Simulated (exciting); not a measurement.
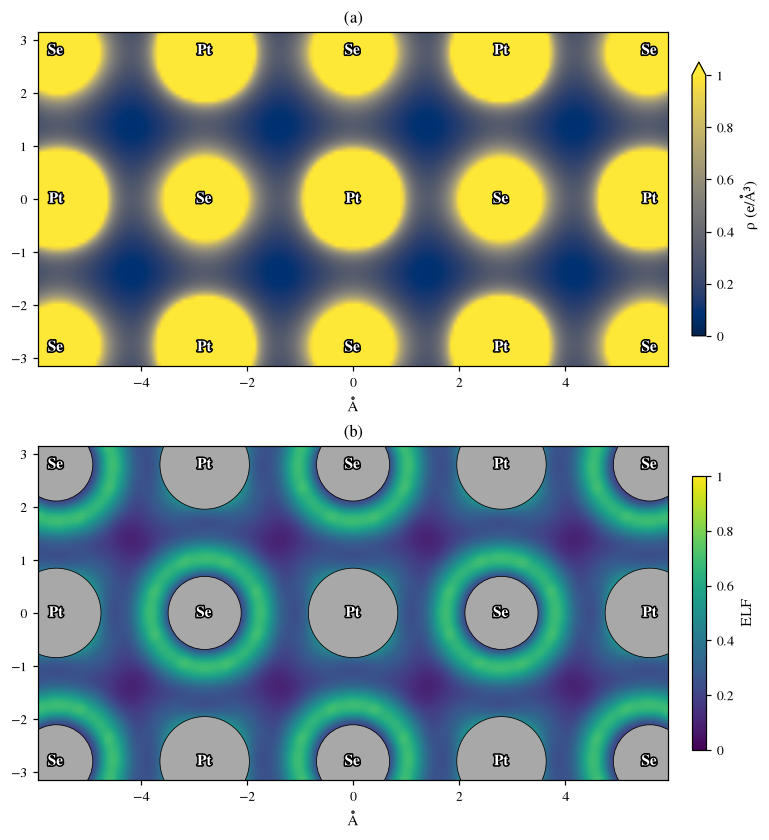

Figure 1: PtSe. (a) total electron density; (b) ELF on the (010) plane of the conventional cell. Grey discs cover the atomic cores in the ELF map.

Space group Fm-3m; a generated structure, not necessarily the stable one; built by placing these elements on a known structure type.

Method: Kohn-Sham DFT of a periodic cell, PBEsol, all-electron LAPW+lo, shipped species files in exciting sodium.

```xyz
8
Lattice="5.5968 0.0000 0.0000 0.0000 5.5968 0.0000 0.0000 0.0000 5.5968" Properties=species:S:1:pos:R:3 pbc="T T T"
Pt    2.7984    0.0000    0.0000
Pt    0.0000    2.7984    0.0000
Pt    0.0000    0.0000    2.7984
Pt    2.7984    2.7984    2.7984
Se    0.0000    0.0000    0.0000
Se    2.7984    2.7984    0.0000
Se    2.7984    0.0000    2.7984
Se    0.0000    2.7984    2.7984
```

**Read the bonding off the picture.**

The section cuts through Pt and Se sites.
Pt–Se (2.80 Å): ρ is about 0.33 e/Å³ halfway; the ELF peaks at about 0.70 in the valence shell of Se, 1.0 Å from its nucleus, and drops to about 0.25 between the two atoms.
Between the atoms the lowest density in this plane is 0.08 e/Å³.

Run time: the PBEsol single point behind this (2 atoms in its input) took 78 s of wall time on one thread of AMD EPYC 9R45 (Zen 5). Command: `OMP_NUM_THREADS=1 exciting_smp`. The host was shared with other jobs.
